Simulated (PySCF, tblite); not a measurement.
**C₈H₉Ga: geometry, infrared bands and NMR shifts**

Wanted: the infrared bands and NMR shifts of C₈H₉Ga (`C=C1C=CC=CC=[C]1[GaH2]`), by calculation.

Computed with tblite 0.8.0 and PySCF 2.14.0, with density-fitted response routines of our own, on a single molecule in the gas phase. Atoms count from 0, in the outputs and in this text.

**1. The molecule as given**

18 atoms, charge 0, multiplicity 1; geometry from: force field or distance geometry start.

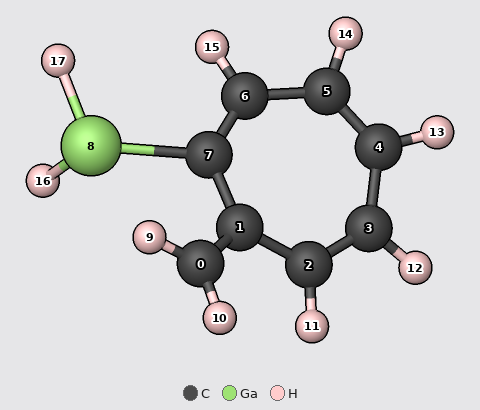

The starting geometry (carbon dark grey, gallium green, hydrogen pink), atoms numbered; sticks join atoms by distance.

**2. Geometry optimisation with GFN2-xTB**

The job: settings as JSON, then the geometry in Å.

```
{"job": {"kind": "relax", "xc": "GFN2-xTB", "basis": "xTB"}, "charge": 0, "multiplicity": 1}
C      1.030200    -2.054400    -0.399100
C      0.241000    -1.029600    -0.056500
C     -1.134200    -1.333600     0.336500
C     -2.178400    -0.482600     0.243400
C     -2.193600     0.894400    -0.213600
C     -1.174900     1.723100    -0.418700
C      0.249400     1.492700    -0.219900
C      0.830800     0.310200    -0.057500
Ga     2.890100     0.276600     0.208700
H      2.041800    -1.846200    -0.675400
H      0.664000    -3.077300    -0.414700
H     -1.322200    -2.330300     0.712300
H     -3.138100    -0.917200     0.600500
H     -3.187700     1.248100    -0.428500
H     -1.394600     2.724800    -0.770500
H      0.854500     2.380500    -0.184700
H      3.296300     0.354400     1.846100
H      3.616800     1.672600    -0.120000
```

Started as:

```sh
$ OMP_NUM_THREADS=1 python probes_run.py task.json out
```

This one command runs all jobs of the session in turn.

Output:

```text
step      E/eV     max force
  0    -619.40484    1.851
  1    -619.53434    1.714
  2    -619.64744    1.454
  3    -619.84529    0.943
  4    -619.94057    0.824
  5    -620.01217    0.642
  6    -620.03770    0.399
  7    -620.05188    0.283
  8    -620.06330    0.269
  9    -620.06917    0.286
 10    -620.07445    0.219
 11    -620.07914    0.160
 12    -620.08334    0.160
 13    -620.08692    0.187
 14    -620.09087    0.185
 15    -620.09580    0.179
 16    -620.10157    0.223
 17    -620.10726    0.194
 18    -620.11257    0.223
 19    -620.11832    0.214
 20    -620.12504    0.240
 21    -620.13165    0.216
 22    -620.13712    0.209
 23    -620.14213    0.252
 24    -620.14838    0.232
 25    -620.15634    0.226
 26    -620.16464    0.239
 27    -620.17188    0.198
 28    -620.17765    0.208
 29    -620.18347    0.171
 30    -620.18937    0.230
 31    -620.19511    0.245
 32    -620.19968    0.189
 33    -620.20347    0.164
 34    -620.20616    0.114
 35    -620.20823    0.126
 36    -620.20941    0.085
 37    -620.21080    0.125
 38    -620.21296    0.148
 39    -620.21599    0.154
 40    -620.21880    0.160
 41    -620.22066    0.110
 42    -620.22200    0.109
 43    -620.22349    0.138
 44    -620.22579    0.143
 45    -620.22780    0.109
 46    -620.22949    0.087
 47    -620.23052    0.066
 48    -620.23123    0.064
 49    -620.23194    0.071
 50    -620.23263    0.062
 51    -620.23319    0.053
 52    -620.23367    0.046
 53    -620.23420    0.051
 54    -620.23483    0.056
 55    -620.23556    0.060
 56    -620.23635    0.058
 57    -620.23714    0.051
 58    -620.23790    0.060
 59    -620.23866    0.066
 60    -620.23944    0.068
 61    -620.24024    0.066
 62    -620.24103    0.060
 63    -620.24176    0.054
 64    -620.24235    0.049
 65    -620.24274    0.050
 66    -620.24300    0.043
 67    -620.24325    0.037
 68    -620.24359    0.033
 69    -620.24381    0.032
 70    -620.24399    0.026
 71    -620.24410    0.018
 72    -620.24419    0.020
 73    -620.24426    0.017
 74    -620.24432    0.017
 75    -620.24436    0.014
 76    -620.24439    0.011
 77    -620.24441    0.009
```

Step by step: (not every step is listed)

```csv
step,energy from step 0 (eV),largest force (eV/Å)
0,0.0000,1.8512
1,-0.1295,1.7137
2,-0.2426,1.4540
3,-0.4404,0.9428
4,-0.5357,0.8236
5,-0.6073,0.6424
6,-0.6329,0.3990
7,-0.6470,0.2827
8,-0.6585,0.2693
14,-0.6860,0.1852
20,-0.7202,0.2397
26,-0.7598,0.2394
32,-0.7948,0.1890
38,-0.8081,0.1478
44,-0.8209,0.1428
50,-0.8278,0.0621
56,-0.8315,0.0578
62,-0.8362,0.0605
68,-0.8388,0.0327
72,-0.8393,0.0202
73,-0.8394,0.0172
74,-0.8395,0.0169
75,-0.8395,0.0136
76,-0.8395,0.0114
77,-0.8396,0.0091
```

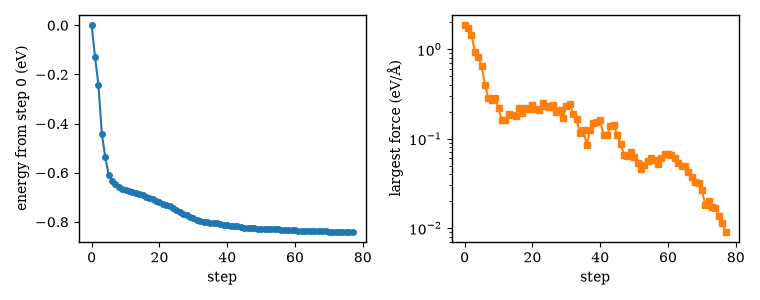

Energy and force, step by step.

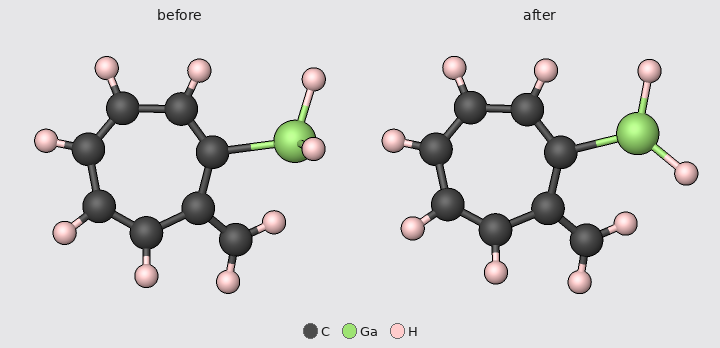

The geometry before (left) and after (right).

Distances of close pairs at the start and the end, largest changes first:

```csv
bond,before (Å),after (Å),change (Å)
Ga8–H16,1.689,1.583,-0.106
C7–Ga8,2.077,2.018,-0.058
C3–H12,1.112,1.084,-0.029
C6–C7,1.328,1.349,+0.021
C5–C6,1.456,1.435,-0.021
C6–H15,1.075,1.096,+0.021
C4–C5,1.329,1.348,+0.019
C0–H9,1.069,1.086,+0.017
```

The final coordinates are the input of the step that follows.

**3. Infrared spectrum with GFN2-xTB**

The job: settings as JSON, then the geometry in Å.

```
{"job": {"kind": "ir", "xc": "GFN2-xTB", "basis": "xTB"}, "charge": 0, "multiplicity": 1}
C      1.069186    -2.053236    -0.280392
C      0.258570    -1.024957     0.011540
C     -1.121489    -1.245915     0.425544
C     -2.178846    -0.433567     0.262830
C     -2.228068     0.869845    -0.338417
C     -1.200866     1.715569    -0.554800
C      0.175421     1.488921    -0.215920
C      0.810692     0.325161     0.032939
Ga     2.768011     0.550370     0.471192
H      2.098959    -1.872661    -0.576085
H      0.723065    -3.072748    -0.296445
H     -1.295260    -2.210291     0.889743
H     -3.141447    -0.807802     0.591199
H     -3.223306     1.216782    -0.587683
H     -1.426148     2.691486    -0.967188
H      0.798032     2.390300    -0.192591
H      3.780899    -0.556047     0.975458
H      3.323834     2.035106     0.337418
```

Output:

```text
mode    cm-1     km/mol
  1      49.6      0.42
  2     114.1      0.02
  3     127.0      1.84
  4     196.4      1.79
  5     214.0      7.70
  6     249.5      2.82
  7     298.8      0.33
  8     374.4     21.05
  9     393.1     29.14
 10     414.2    113.38
 11     448.9    104.31
 12     468.5     14.79
 13     527.2      1.53
 14     556.9      8.10
 15     664.3    140.39
 16     693.3    232.87
 17     727.7     47.74
 18     749.3     21.94
 19     813.8     14.36
 20     820.2     18.92
 21     852.6      1.12
 22     861.0      4.60
 23     890.0      0.75
 24     925.7      0.40
 25     926.6      0.25
 26     937.9      0.35
 27     987.2      0.48
 28    1072.1      0.21
 29    1222.1      0.37
 30    1250.3      0.72
 31    1270.8      0.52
 32    1332.6      1.17
 33    1349.6      0.03
 34    1383.8      0.18
 35    1414.7      7.07
 36    1509.3    358.27
 37    1563.4     58.22
 38    1582.3    660.15
 39    1604.5      3.13
 40    1610.6     57.00
 41    1651.5      9.51
 42    2878.9     26.35
 43    2981.3     39.47
 44    3030.3      8.91
 45    3041.6      0.58
 46    3047.0     69.50
 47    3059.9     78.07
 48    3117.2     27.73
```

Which atoms move in the most intense modes:

```csv
cm⁻¹,km/mol,atoms
414,113.4,"H17 32 %, H16 31 %"
449,104.3,"H16 29 %, H17 28 %"
664,140.4,"H9 28 %, H17 18 %, H10 18 %, H16 16 %"
693,232.9,"H16 26 %, H17 24 %, H10 15 %, H9 15 %"
1509,358.3,"H17 62 %, H16 26 %"
1582,660.1,"H16 71 %, H17 23 %"
3047,69.5,"H12 46 %, H14 32 %, H11 14 %"
3060,78.1,"H13 53 %, H14 23 %, H12 14 %"
```

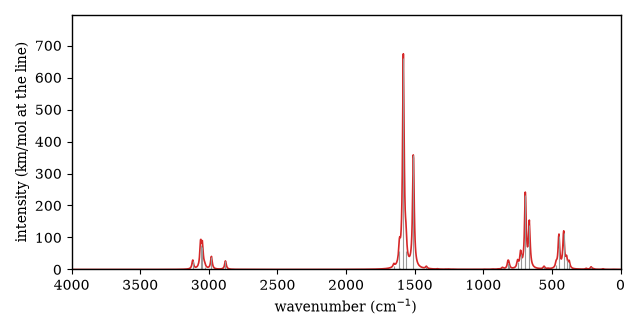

The infrared spectrum from these modes, unscaled. Lines are broadened to a width of 14 cm⁻¹ (Lorentzian).

**4. NMR shieldings: PBE0/pcSseg-1**

Settings changed since step 3:

```diff
@@ -1,2 +1,2 @@
-{"job": {"kind": "ir", "xc": "GFN2-xTB", "basis": "xTB"}, "charge": 0, "multiplicity": 1}
+{"job": {"kind": "nmr", "xc": "PBE0", "basis": "pcSseg-1"}, "charge": 0, "multiplicity": 1}
 C      1.069186    -2.053236    -0.280392
```

With the program's defaults for keys left out, this is: GIAO PBE0/pcSseg-1 NMR shielding, non-relativistic, gas phase.

Output:

```text
coarse grid: 71104 points
cycle   1  E = -2234.0577364357  dE =  8.043e-01  |g| = 1.003e+00  |ddm| = 4.372e+00
cycle   2  E = -2234.0044417442  dE =  5.329e-02  |g| = 1.164e+00  |ddm| = 1.402e+00
cycle   3  E = -2234.1580449706  dE = -1.536e-01  |g| = 9.787e-02  |ddm| = 8.507e-01
cycle   4  E = -2234.1586648263  dE = -6.199e-04  |g| = 6.601e-02  |ddm| = 1.445e-01
cycle   5  E = -2234.1598249234  dE = -1.160e-03  |g| = 1.249e-02  |ddm| = 7.780e-02
cycle   6  E = -2234.1598624776  dE = -3.755e-05  |g| = 4.079e-03  |ddm| = 1.714e-02
cycle   7  E = -2234.1598666028  dE = -4.125e-06  |g| = 1.526e-03  |ddm| = 6.196e-03
final grid: 151304 points
cycle   8  E = -2234.1599255734  dE =  1.953e-06  |g| = 3.036e-03  |ddm| = 6.189e-03
cycle   9  E = -2234.1599168905  dE =  8.683e-06  |g| = 6.173e-03  |ddm| = 1.040e-02
cycle  10  E = -2234.1599283501  dE = -1.146e-05  |g| = 2.733e-04  |ddm| = 6.871e-03
cycle  11  E = -2234.1599283703  dE = -2.020e-08  |g| = 3.822e-05  |ddm| = 3.533e-04
cycle  12  E = -2234.1599283707  dE = -3.774e-10  |g| = 1.566e-05  |ddm| = 5.588e-05
converged SCF energy = -2234.1599283707

GIAO shielding tensors (ppm)
atom      isotropic    diamagn.    paramagn.     s11        s22        s33       span
  0 C       59.226     252.308    -193.082    -16.910     47.634    146.954    163.864
  1 C       31.339     255.974    -224.635    -73.680     26.141    141.557    215.237
  2 C       40.476     253.406    -212.930    -50.399     23.262    148.565    198.964
  3 C       51.802     254.792    -202.990    -54.366     56.303    153.470    207.837
  4 C       43.796     254.822    -211.026    -71.969     48.560    154.797    226.766
  5 C       46.683     254.681    -207.998    -67.082     55.196    151.936    219.018
  6 C       36.142     254.054    -217.912    -71.591     38.484    141.533    213.124
  7 C       11.690     259.602    -247.913    -78.072    -24.264    137.405    215.477
  8 Ga    1171.917    2637.706   -1465.788   1051.672   1097.327   1366.753    315.081
  9 H       26.498      32.217      -5.720     23.111     25.358     31.023      7.913
 10 H       26.749      30.901      -4.152     24.755     25.842     29.651      4.897
 11 H       25.465      31.389      -5.924     21.674     26.474     28.245      6.571
 12 H       25.674      29.450      -3.776     23.422     25.311     28.289      4.867
 13 H       25.362      29.057      -3.695     22.927     25.209     27.949      5.022
 14 H       25.373      29.655      -4.283     22.997     25.126     27.995      4.999
 15 H       24.781      32.013      -7.232     21.132     23.545     29.666      8.534
 16 H       24.892      27.600      -2.707     20.147     21.266     33.264     13.116
 17 H       25.268      27.801      -2.532     20.168     21.632     34.005     13.837
```

It took 1.9 min on 1 thread of Arm Neoverse N1, shared host; peak memory 1.1 GiB.

Shifts follow as δ = σ(reference) − σ, with reference shieldings (ppm) from runs at the same level and on the same kind of geometry: 1H TMS 31.72, 13C TMS 186.9. The references are single molecules in the gas phase. Atoms listed in one row are averaged.

```csv
atoms,environment,σ (ppm),δ (ppm)
C7,fully substituted alkene carbon,11.7,175.2
C1,fully substituted alkene carbon,31.3,155.6
C6,alkene CH,36.1,150.8
C2,alkene CH,40.5,146.4
C4,alkene CH,43.8,143.1
C5,alkene CH,46.7,140.2
C3,alkene CH,51.8,135.1
C0,terminal =CH2 carbon,59.2,127.7
H15,hydrogen on an alkene CH,24.78,6.94
"H16, H17",hydrogen on a Ga bonded to C,25.08,6.64
H13,hydrogen on an alkene CH,25.36,6.36
H14,hydrogen on an alkene CH,25.37,6.34
H11,hydrogen on an alkene CH,25.46,6.25
H12,hydrogen on an alkene CH,25.67,6.04
H9,hydrogen on a terminal =CH2 carbon,26.50,5.22
H10,hydrogen on a terminal =CH2 carbon,26.75,4.97
Ga8,"Ga bonded to C, 2 H",1172,–
```

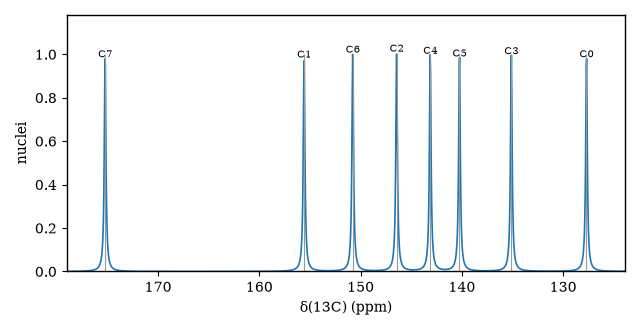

13C lines at the computed shifts, without couplings. Lines are broadened to a width of 0.19 ppm (Lorentzian).

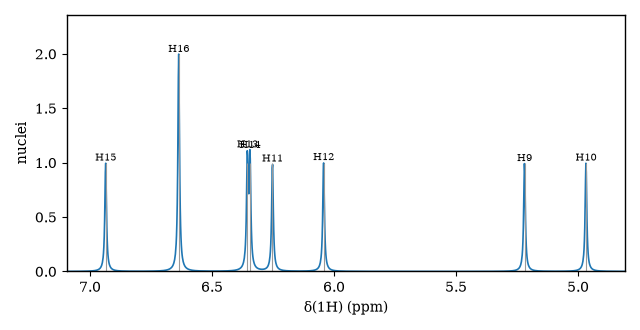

1H lines at the computed shifts, without couplings. Lines are broadened to a width of 0.01 ppm (Lorentzian).

Charges from the same density, by scheme (e):

```csv
atoms,Mulliken,IAO,Hirshfeld,ESP fit
C0,-0.10,-0.34,-0.12,-0.83
C1,-0.19,0.01,-0.01,0.55
C2,-0.03,-0.12,-0.03,-0.35
C3,-0.11,-0.16,-0.05,-0.04
C4,-0.09,-0.14,-0.04,-0.12
C5,-0.06,-0.15,-0.04,-0.18
C6,-0.06,-0.12,-0.05,-0.05
C7,-0.49,-0.24,-0.11,-0.36
Ga8,0.57,0.49,0.41,0.69
```

Hirshfeld charges:

C0 -0.12; C1 -0.01; C2 -0.03; C3 -0.05; C4 -0.04; C5 -0.04; C6 -0.05; C7 -0.11; Ga8 0.41; H9 0.03; H10 0.04; H11 0.05; H12 0.05; H13 0.05; H14 0.05; H15 0.04; H16 -0.13; H17 -0.14

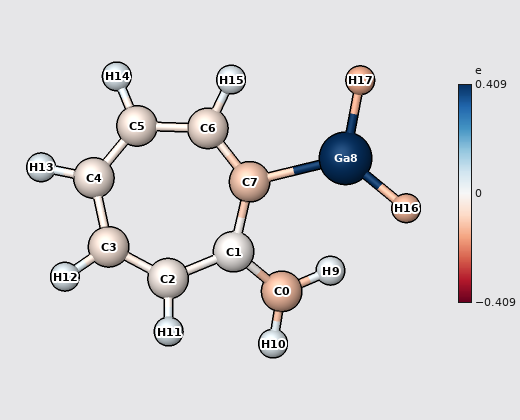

Hirshfeld charges, as colours on the atoms.

Mayer bond orders: C0–C1 1.88, C1–C2 1.06, C2–C3 1.78, C3–C4 1.17, C4–C5 1.73, C5–C6 1.17, C6–C7 1.73, C7–Ga8 0.74, C7–C1 1.03.

Ring of atoms C1, C2, C3, C4, C5, C6, C7: NICS(0) 6.1, NICS(1) 1.3, NICS(1)zz 9.5 ppm (means of both faces).

The fields below are evaluated on a grid from the run's orbitals.

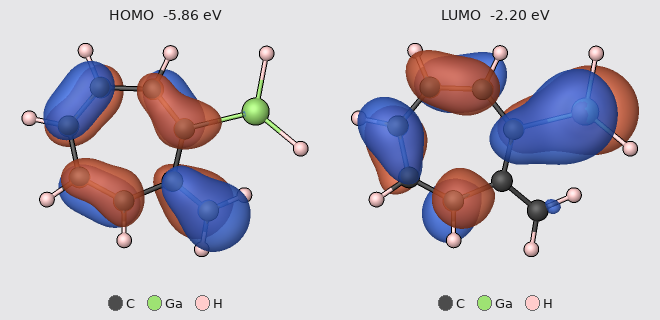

Frontier orbitals at PBE0/pcSseg-1; each surface holds 70 % of the orbital's density, blue and red mark the sign.

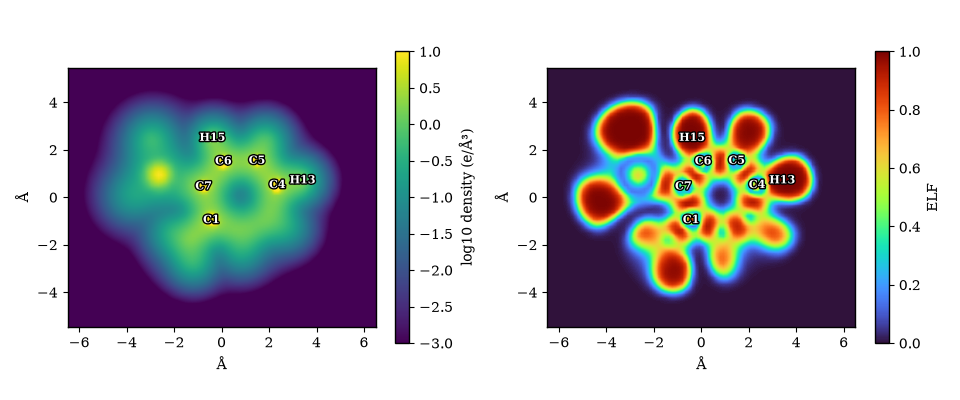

Density (left) and ELF (right) in a plane through or near 7 of the atoms.

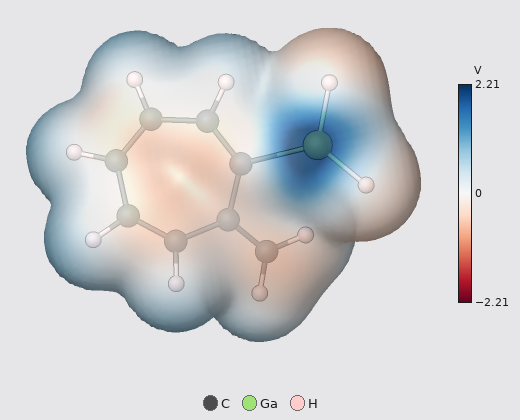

Electrostatic potential on the surface of density 0.002 e/bohr³; red is low, blue high. It runs from -0.71 V near C0 to 2.21 V near Ga8.

**5. Results**

| quantity | value |
| --- | --- |
| strongest single infrared mode (GFN2-xTB) | 1582 cm⁻¹, 660 km/mol |
| zero-point energy (GFN2-xTB) | 80.4 kcal/mol |
| 13C shifts against TMS (PBE0/pcSseg-1) | 175.2, 155.6, 150.8, 146.4, 143.1, 140.2, 135.1, 127.7 ppm |
| 1H shifts against TMS (PBE0/pcSseg-1, means over atoms taken as alike) | 6.94, 6.64, 6.36, 6.34, 6.25, 6.04, 5.22, 4.97 ppm |
| shieldings of Ga (PBE0/pcSseg-1) | Ga8 1171.9 ppm |
| surface potential, least and greatest | -0.71 V and 2.21 V |

**Reading.** Over 77 steps the energy fell by 0.840 eV; of the close pairs, Ga8–H16 changed most, 1.689 to 1.583 Å. All 48 modes are real, so the xTB geometry is a minimum. The strongest single mode, at 1582 cm⁻¹, moves mainly H16. GFN2-xTB is a fitted tight-binding method: band positions and strengths are rough. Its intensities can rank the bands wrongly. At PBE0/pcSseg-1: The widest tensor belongs to Ga8: span 315 ppm, with a paramagnetic part of -1466 ppm. By nearest atom (PBE0/pcSseg-1), the HOMO sits on C0 24 %; C2, C5, C7 about 10 % each and the LUMO on Ga8 22 %; C2, C4, C7 about 12 % each. Spin-orbit coupling is left out, which matters for shieldings and couplings at and beside the heavy atoms.
